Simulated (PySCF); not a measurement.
# C$_{4}$H$_{8}$GeO: NMR shielding calculation

The run: NMR shielding calculation of C$_{4}$H$_{8}$GeO. Method and program: GIAO PBE0/pcSseg-1 NMR shielding, non-relativistic, IEF-PCM chloroform (PySCF 2.14.0).

The geometry comes from this level: PBE0-D3(BJ)/def2-SVP. It belongs to a series of runs on one base structure; here: solvent chloroform. Figures and captions count atoms from 1; the log counts them from 0 in places.

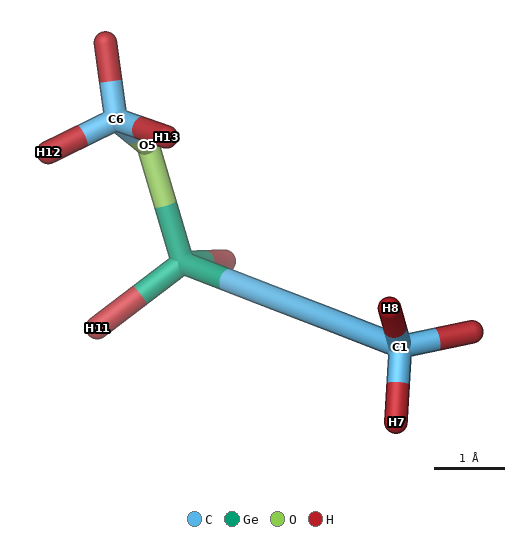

*The input geometry (stick view, seen at a tilt; atoms are numbered from 1 in the order of the input). Sticks mark near contacts.*

### Input
```
{"job": {"kind": "nmr", "xc": "PBE0", "basis": "pcSseg-1", "solvent": "chloroform", "pop": false}, "charge": 0, "multiplicity": 1}
C      2.964392     0.163373     0.799838
C      1.725573     0.460356     0.104646
C      0.685637     0.705237    -0.481960
Ge    -0.934369     1.087891    -1.389804
O     -2.285311     0.936738    -0.241345
C     -2.446372    -0.241344     0.495701
H      3.699067    -0.290848     0.116674
H      2.790817    -0.542764     1.626935
H      3.411629     1.076668     1.221728
H     -0.981826     2.542749    -1.862355
H     -1.119469     0.079375    -2.540274
H     -2.716217    -1.106277    -0.141808
H     -1.537031    -0.513367     1.065468
H     -3.264297    -0.091246     1.218407
```

The first line tells a small driver script what to run in PySCF; the rest is the geometry in Å.

Launched with:
```bash
OMP_NUM_THREADS=1 python <driver script> task.json out
```

### What the program printed
```
coarse grid: 53096 points
cycle   1  E = -2308.4890162134  dE = -1.215e-01  |g| = 1.123e+00  |ddm| = 3.915e+00
cycle   2  E = -2308.2986297796  dE =  1.904e-01  |g| = 1.497e+00  |ddm| = 1.786e+00
cycle   3  E = -2308.6211817027  dE = -3.226e-01  |g| = 2.545e-01  |ddm| = 1.267e+00
cycle   4  E = -2308.6321385643  dE = -1.096e-02  |g| = 6.948e-02  |ddm| = 2.160e-01
cycle   5  E = -2308.6327655243  dE = -6.270e-04  |g| = 1.007e-02  |ddm| = 6.125e-02
cycle   6  E = -2308.6327744342  dE = -8.910e-06  |g| = 6.064e-03  |ddm| = 1.053e-02
cycle   7  E = -2308.6327827725  dE = -8.338e-06  |g| = 2.194e-03  |ddm| = 5.077e-03
final grid: 112056 points
cycle   8  E = -2308.6327591916  dE =  3.741e-06  |g| = 4.463e-03  |ddm| = 4.776e-03
cycle   9  E = -2308.6327411764  dE =  1.802e-05  |g| = 9.607e-03  |ddm| = 9.325e-03
cycle  10  E = -2308.6327640778  dE = -2.290e-05  |g| = 3.141e-04  |ddm| = 6.393e-03
cycle  11  E = -2308.6327640999  dE = -2.209e-08  |g| = 3.555e-05  |ddm| = 2.137e-04
cycle  12  E = -2308.6327641001  dE = -2.142e-10  |g| = 7.092e-06  |ddm| = 2.796e-05
```

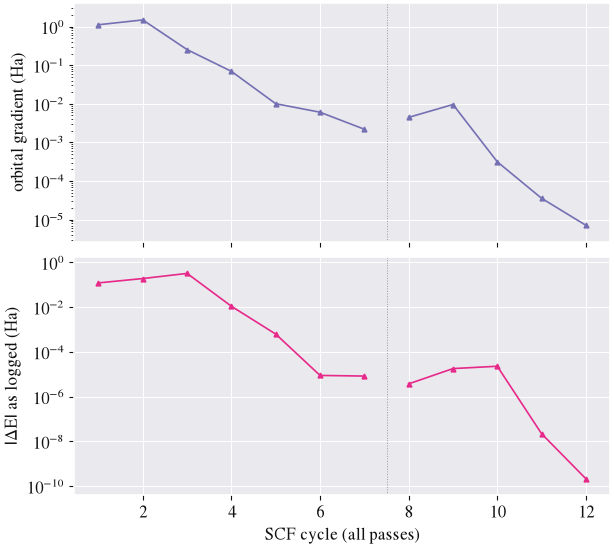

*Convergence of the self-consistent field: orbital gradient and size of the energy change against the SCF cycle. The dotted line marks the change from a coarse to the final integration grid.*

The first 7 cycles use a coarse grid, the final grid takes over at cycle 8, and the field converges after 12 cycles in all.

```
converged SCF energy = -2308.6327641001

GIAO shielding tensors (ppm)
atom      isotropic    diamagn.    paramagn.     s11        s22        s33       span
  0 C      179.386     251.624     -72.238    169.937    170.355    197.866     27.929
  1 C       67.665     270.955    -203.290    -33.855    -26.627    263.477    297.333
  2 C      105.667     269.768    -164.101     17.874     26.054    273.072    255.198
  3 Ge    1407.807    2755.985   -1348.178   1308.958   1326.829   1587.634    278.676
  4 O      337.193     400.091     -62.898    281.437    352.659    377.483     96.046
  5 C      129.560     246.316    -116.755    101.119    104.335    183.227     82.109
  6 H       29.145      26.750       2.395     24.173     27.238     36.025     11.852
  7 H       29.111      30.188      -1.076     24.100     27.482     35.752     11.651
  8 H       29.168      26.200       2.967     24.174     27.205     36.124     11.950
  9 H       26.248      27.120      -0.872     19.824     21.418     37.503     17.680
 10 H       26.166      28.191      -2.025     19.850     21.652     36.997     17.147
 11 H       27.796      29.804      -2.008     23.951     24.787     34.650     10.700
 12 H       27.491      32.739      -5.248     22.584     26.749     33.140     10.556
 13 H       27.442      28.370      -0.928     23.132     24.860     34.334     11.202
```

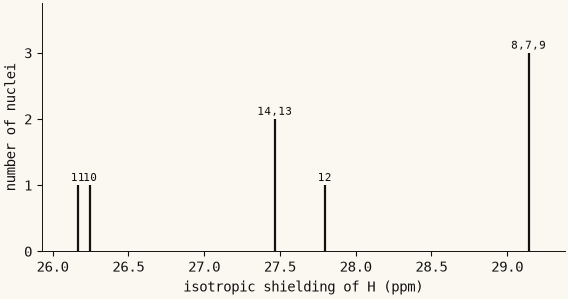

*Isotropic shieldings of the hydrogen nuclei in this fixed geometry, labelled by atom number; shielding grows to the right, so chemical shift grows to the left.*

The least shielded is H11 (26.2 ppm), the most shielded H9 (29.2 ppm).

### Results in brief

```csv
quantity,value
outcome,converged
total energy,−2308.632764 hartree
HOMO,−7.74 eV
LUMO,−0.14 eV
dipole moment,2.88 D
"isotropic shielding, C",67.7 to 179.4 ppm
"isotropic shielding, Ge",1407.8 ppm
"isotropic shielding, O",337.2 ppm
"isotropic shielding, H",26.2 to 29.2 ppm
hardware,"1 CPU thread, shared host"
wall time,16 s
peak memory,1.1 GiB
```

### Notes

Spin–orbit coupling is left out, which matters for the heavy atoms.

Hardware used: one thread of Arm Neoverse V2. The machine was shared with other jobs.
